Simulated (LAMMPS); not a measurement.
# From melt to solid: 43SiO₂–29B₂O₃–14K₂O–14Al₂O₃ (mol %) glass

81 atoms are held at 3000 K as a melt and then, over the shaded 270 ps, cooled to 300 K at 10 K/ps at fixed volume, with Guillot and Sator's pair potential (2007) with the boron terms of Wang and co-workers (2018) in LAMMPS; after 10 ps more at zero pressure the cell has 2.36 g/cm³. Dots are single snapshots, and so few atoms make the temperature jump about.

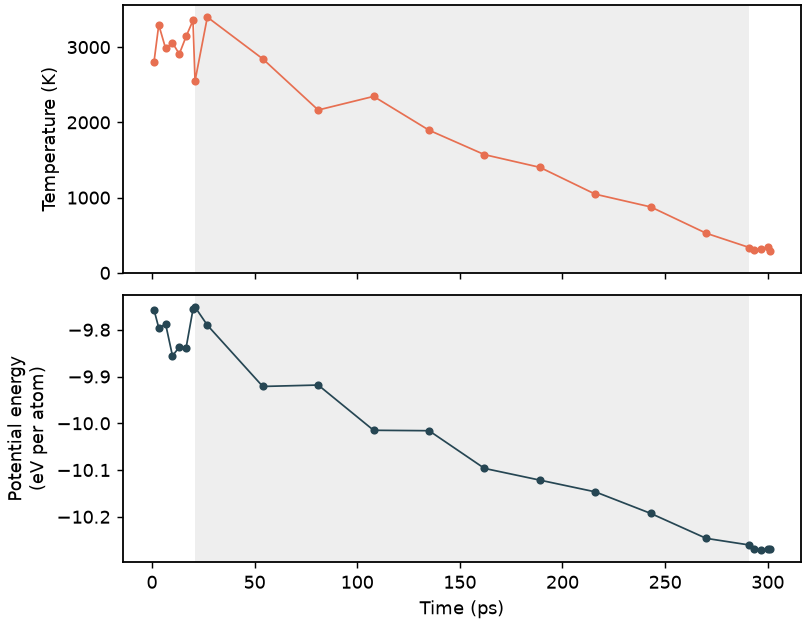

From the melt to the end the potential energy falls by 0.47 eV per atom. Atoms that swing about fixed places lose 3/2 k_B of it for each kelvin, 0.35 eV from the mean 2999 K of the melt to 318 K; the other 0.12 eV goes with the change of structure, and with the wider swings of a melt. 10 K/ps is 1 × 10¹³ K/s, far faster than bulk samples can be quenched.

Unless a measurement is named, the values are calculated.

Measured cost: 2 min on 1 thread of Arm Neoverse V1, shared host (LAMMPS, preparing the cell, K2Al2Si3B4O16, 81 atoms).
